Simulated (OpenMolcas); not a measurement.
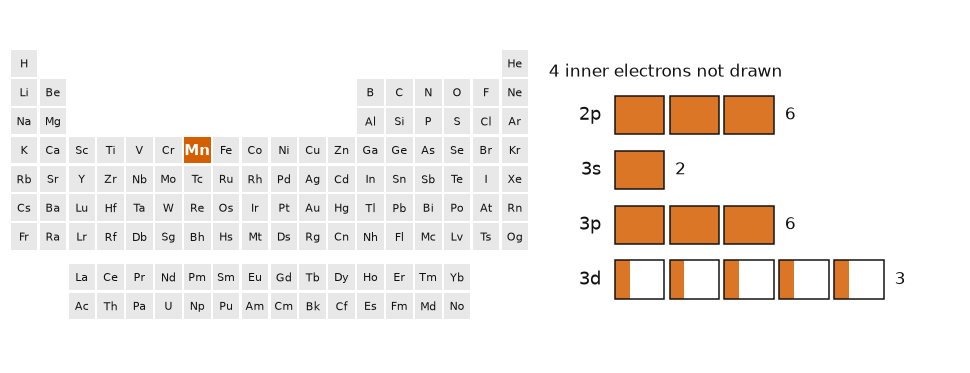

Figure 1. Left, the place of manganese in the periodic table; right, the outer shells of the leading configuration of the lowest level: a box for each of the 2l + 1 orbitals, shaded by the share of the shell that is filled, with the electron count at the right.

**Mn⁴⁺ complex: multiconfigurational calculation (part 1 of 2)**

- system: Mn⁴⁺ with 6 ligands (F; tetragonal octahedron, 1.84 Å), neutralised by 6 outer point charges of +0.33 e, whose field is part of the energies.
- method: state-averaged CASSCF, active space 3 electrons in the shell 3d, basis ANO-RCC-VTZP on the metal and ANO-RCC-VDZP on the ligands, DKH2 scalar Hamiltonian, spin-orbit coupling by RASSI with atomic mean-field integrals (OpenMolcas)

Input:
```
&GATEWAY
Coord
7

Mn 0.0 0.0 0.0
F 1.840000 0.000000 0.000000
F 0.000000 1.840000 0.000000
F -1.840000 0.000000 0.000000
F 0.000000 -1.840000 0.000000
F 0.000000 0.000000 1.711200
F 0.000000 0.000000 -1.711200
Basis=Mn.ANO-RCC-VTZP,F.ANO-RCC-VDZP
Group=XYZ
NoMove
AngMom=0.0 0.0 0.0
AMFI
RICD
XField
3 Angstrom 0
5.040000 0.000000 0.000000 0.333333
0.000000 5.040000 0.000000 0.333333
0.000000 0.000000 4.911200 0.333333
&SEWARD
&RASSCF
FileOrb=start.orb
Symmetry=1
Spin=4
nActEl=3 0 0
Inactive=18 21
Ras2=5 0
CIRoot=10 10 1
SDav=10
CIMx=300
Iter=150 100
PrWF=0.3
OrbListing=Nothing
MaxOrb=0
LevShft=1.0
>>> COPY $Project.JobIph JOB001
&RASSCF
FileOrb=start.orb
Symmetry=1
Spin=2
nActEl=3 0 0
Inactive=18 21
Ras2=5 0
CIRoot=40 40 1
SDav=40
CIMx=300
Iter=150 100
PrWF=0.3
OrbListing=Nothing
MaxOrb=0
LevShft=1.0
>>> COPY $Project.JobIph JOB002
&RASSI
NrOfJobIphs=2 10 40
1 2 3 4 5 6 7 8 9 10
1 2 3 4 5 6 7 8 9 10 11 12 13 14 15 16 17 18 19 20 21 22 23 24 25 26 27
28 29 30 31 32 33 34 35 36 37 38 39 40
IphNames
JOB001
JOB002
EJob
SpinOrbit
DIPRint=1.0
SOCoupling=1000.0
Subsets=2
Property=9
'ANGMOM' 1 'ANGMOM' 2 'ANGMOM' 3 'MLTPL  1' 1 'MLTPL  1' 2 'MLTPL  1' 3
'AMFI' 1 'AMFI' 2 'AMFI' 3
SOProperty=3
'ANGMOM' 1 'ANGMOM' 2 'ANGMOM' 3
```

The file start.orb holds starting orbitals from an earlier step. A driver script formed the levels outside the program, from RASSI's spin-orbit matrix and the active-space energies, averaged over the components of each term or state.

Hardware: 1 thread of Arm Neoverse V2, 24 GiB of memory available, shared host.

Command:
```bash
OMP_NUM_THREADS=1 MOLCAS_MEM=2457 MOLCAS_PROJECT=a pymolcas a.inp > a.log  # once for each step of the input, in one work folder
```

Log (extracts):
```
--- SEWARD ---
Basis set label: MN.ANO-RCC...6S5P3D2F1G.

      Electronic valence basis set:
      ------------------
      Associated Effective Charge  25.000000 au
      Associated Actual Charge     25.000000 au
      Nuclear Model: Point charge

      Shell  nPrim  nBasis  Cartesian Spherical Contaminant
         s      21       6        X
         p      15       5        X
         d      10       3                 X
         f       6       2                 X
         g       4       1                 X
                  Relativistic Douglas-Kroll-Hess integrals:
                    - DKH order of Hamiltonian: 2
                    - DKH order of Properties : 0
                  Atomic mean-field integrals
--- RASSCF ---
Wave function specifications:
      -----------------------------

      Number of closed shell electrons          78
      Number of electrons in active shells       3
      Max number of holes in RAS1 space          0
      Max nr of electrons in RAS3 space          0
      Number of inactive orbitals               39
      Number of active orbitals                  5
      Number of secondary orbitals              99
      Spin quantum number                      1.5
      State symmetry                             1
Orbital specifications:
      -----------------------

      Symmetry species                           1   2
                                                ag  au
      Frozen orbitals                            0   0
      Inactive orbitals                         18  21
      Active orbitals                            5   0
      RAS1 orbitals                              0   0
      RAS2 orbitals                              5   0
      RAS3 orbitals                              0   0
      Secondary orbitals                        49  50
      Deleted orbitals                           0   0
      Number of basis functions                 72  71
      Number of CSFs                            10
      Number of root(s) required                10
      Iter CI   SX   CI       RASSCF       Energy    max ROT     max BLB   max BLB  Level Ln srch  Step   QN
          iter iter root      energy       change     param      element    value   shift minimum  type update
 Nr of preliminary CI iterations:   1
      Total energies have been shifted. Add                -1000.00 au
        1   1   13    0  -753.60398331    0.00E+00  -1.11E-01*   6  34 2 -5.08E-01*  1.45   0.00    SX    NO
        2   1   13    0  -754.74749651   -1.14E+00* -1.09E-01*  18  21 1  2.14E-01*  0.99   0.00    SX    NO
        3   1   14    0  -755.00452760   -2.57E-01* -6.37E-02   18  21 1  1.12E-01*  0.73   0.00    SX    NO
        4   1   13    0  -755.06041101   -5.59E-02*  2.86E-02   18  21 1  4.91E-02*  0.64   0.00    SX    NO
        5   1   13    0  -755.07342546   -1.30E-02*  2.32E-02   18  21 1  2.47E-02*  0.62   1.91    LS   YES
        6   1   13    0  -755.07723614   -3.81E-03* -5.56E-03    5  43 2  8.18E-03*  0.60   1.12    QN   YES
        7   1   11    0  -755.07787856   -6.42E-04* -2.57E-03   18  24 1 -3.26E-03*  0.60   1.47    LS   YES
        8   1   11    0  -755.07795132   -7.28E-05* -1.18E-03    1  32 2 -1.98E-03*  0.60   1.02    QN   YES
        9   1   10    0  -755.07800261   -5.13E-05* -1.27E-03    4  42 2 -1.18E-03*  0.60   1.45    QN   YES
       10   1    9    0  -755.07801604   -1.34E-05*  6.57E-04   12  23 1 -6.01E-04*  0.60   1.12    QN   YES
       11   1    9    0  -755.07801832   -2.28E-06* -2.63E-04    5  33 2  2.29E-04*  0.60   1.28    QN   YES
       12   1    8    0  -755.07801898   -6.54E-07* -4.63E-05    6  24 1  9.52E-05   0.60   1.21    QN   YES
       13   1    7    0  -755.07801905   -7.15E-08*  1.95E-05   21  24 2  3.73E-05   0.60   1.28    QN   YES
       14   1    6    0  -755.07801906   -1.07E-08*  7.24E-06   21  24 2  1.13E-05   0.60   1.28    QN   YES
       15   1    5    0  -755.07801906   -1.50E-09  -2.53E-06   18  30 1  6.00E-06   0.60   1.25    QN   YES
      Convergence after 15 iterations
       16   1    5    0  -755.07801906   -1.90E-10  -2.53E-06   18  30 1  2.68E-06   0.60   1.25    QN   YES
      Natural orbitals and occupation numbers for root  1
      sym 1:   1.000000   1.000000  -0.000000   1.000000   0.000000
      Natural orbitals and occupation numbers for root  2
      sym 1:   0.000000   1.000000   0.000000   1.000000   1.000000
      Natural orbitals and occupation numbers for root  3
      sym 1:   0.992077   0.007923   0.007923   1.000000   0.992077
::    RASSCF root number  1 Total energy:  -1755.21683543
::    RASSCF root number  2 Total energy:  -1755.13038442
::    RASSCF root number  3 Total energy:  -1755.11978240
::    RASSCF root number  4 Total energy:  -1755.11978240
::    RASSCF root number  5 Total energy:  -1755.07887411
::    RASSCF root number  6 Total energy:  -1755.07887411
::    RASSCF root number  7 Total energy:  -1755.05760094
::    RASSCF root number  8 Total energy:  -1754.99304370
::    RASSCF root number  9 Total energy:  -1754.99250654
::    RASSCF root number 10 Total energy:  -1754.99250654
--- RASSCF ---
Wave function specifications:
      -----------------------------

      Number of closed shell electrons          78
      Number of electrons in active shells       3
      Max number of holes in RAS1 space          0
      Max nr of electrons in RAS3 space          0
      Number of inactive orbitals               39
      Number of active orbitals                  5
      Number of secondary orbitals              99
      Spin quantum number                      0.5
      State symmetry                             1
Orbital specifications:
      -----------------------

      Symmetry species                           1   2
                                                ag  au
      Frozen orbitals                            0   0
      Inactive orbitals                         18  21
      Active orbitals                            5   0
      RAS1 orbitals                              0   0
      RAS2 orbitals                              5   0
      RAS3 orbitals                              0   0
      Secondary orbitals                        49  50
      Deleted orbitals                           0   0
      Number of basis functions                 72  71
      Number of CSFs                            40
      Number of root(s) required                40
      Iter CI   SX   CI       RASSCF       Energy    max ROT     max BLB   max BLB  Level Ln srch  Step   QN
          iter iter root      energy       change     param      element    value   shift minimum  type update
 Nr of preliminary CI iterations:   1
      Total energies have been shifted. Add                -1000.00 au
        1   1   12    0  -754.96887636    0.00E+00  -9.44E-03   19  25 1 -1.12E-02*  0.63   0.00    SX    NO
        2   1   12    0  -754.97033578   -1.46E-03*  3.20E-03   10  21 1  5.00E-03*  0.64   0.00    SX    NO
        3   1   11    0  -754.97064225   -3.06E-04*  1.70E-03   15  19 1 -2.02E-03*  0.63   0.00    SX    NO
        4   1   10    0  -754.97071993   -7.77E-05*  8.72E-04   11  22 1 -1.36E-03*  0.63   0.00    SX    NO
        5   1   10    0  -754.97074142   -2.15E-05*  8.95E-04   15  19 1 -6.33E-04*  0.63   2.03    LS   YES
        6   1   10    0  -754.97074890   -7.48E-06* -2.35E-04    9  33 2  1.20E-03*  0.63   1.01    QN   YES
        7   1    9    0  -754.97075015   -1.25E-06* -1.22E-04    7  34 2 -4.27E-04*  0.63   0.74    QN   YES
        8   1    8    0  -754.97075049   -3.35E-07*  5.13E-05   14  24 1 -9.20E-05   0.63   1.22    QN   YES
        9   1    7    0  -754.97075054   -4.93E-08* -4.88E-05   10  21 1 -5.12E-05   0.63   1.47    QN   YES
       10   1    6    0  -754.97075055   -1.28E-08* -1.91E-05   10  21 1 -1.99E-05   0.63   1.24    QN   YES
       11   1    5    0  -754.97075055   -1.90E-09  -8.45E-06   15  22 2  6.92E-06   0.63   1.47    QN   YES
      Convergence after 11 iterations
       12   1    5    0  -754.97075055   -4.74E-10  -8.45E-06   14  24 1  4.14E-06   0.63   1.47    QN   YES
      Natural orbitals and occupation numbers for root  1
      sym 1:   0.970009   1.015767   0.038459   0.970009   0.005756
      Natural orbitals and occupation numbers for root  2
      sym 1:   0.970179   0.997205   0.010275   0.997205   0.025136
      Natural orbitals and occupation numbers for root  3
      sym 1:   0.972267   0.995099   0.026979   0.995099   0.010555
::    RASSCF root number  1 Total energy:  -1755.12046272
::    RASSCF root number  2 Total energy:  -1755.11975743
::    RASSCF root number  3 Total energy:  -1755.11575135
::    RASSCF root number  4 Total energy:  -1755.11563798
::    RASSCF root number  5 Total energy:  -1755.11563798
::    RASSCF root number  6 Total energy:  -1755.07473248
::    RASSCF root number  7 Total energy:  -1755.07473248
::    RASSCF root number  8 Total energy:  -1755.07463002
::    RASSCF root number  9 Total energy:  -1755.04414024
::    RASSCF root number 10 Total energy:  -1755.03986016
::    RASSCF root number 11 Total energy:  -1755.03898618
::    RASSCF root number 12 Total energy:  -1755.03898618
::    RASSCF root number 13 Total energy:  -1755.03202115
::    RASSCF root number 14 Total energy:  -1755.01555439
::    RASSCF root number 15 Total energy:  -1755.01555439
::    RASSCF root number 16 Total energy:  -1755.01532529
::    RASSCF root number 17 Total energy:  -1755.01330862
::    RASSCF root number 18 Total energy:  -1755.00340975
::    RASSCF root number 19 Total energy:  -1755.00340975
::    RASSCF root number 20 Total energy:  -1754.97953212
::    RASSCF root number 21 Total energy:  -1754.96499055
::    RASSCF root number 22 Total energy:  -1754.96499055
::    RASSCF root number 23 Total energy:  -1754.94345641
::    RASSCF root number 24 Total energy:  -1754.94065775
::    RASSCF root number 25 Total energy:  -1754.93773428
::    RASSCF root number 26 Total energy:  -1754.93560086
::    RASSCF root number 27 Total energy:  -1754.93560086
::    RASSCF root number 28 Total energy:  -1754.92766187
::    RASSCF root number 29 Total energy:  -1754.92766187
::    RASSCF root number 30 Total energy:  -1754.91068840
```

(Continued in part 2.) Outcome of the run: converged.

The OpenMolcas run behind this (7 atoms in its input) took 22 s (wall time) on one thread of Arm Neoverse V2. The machine was shared, so the time is rough.
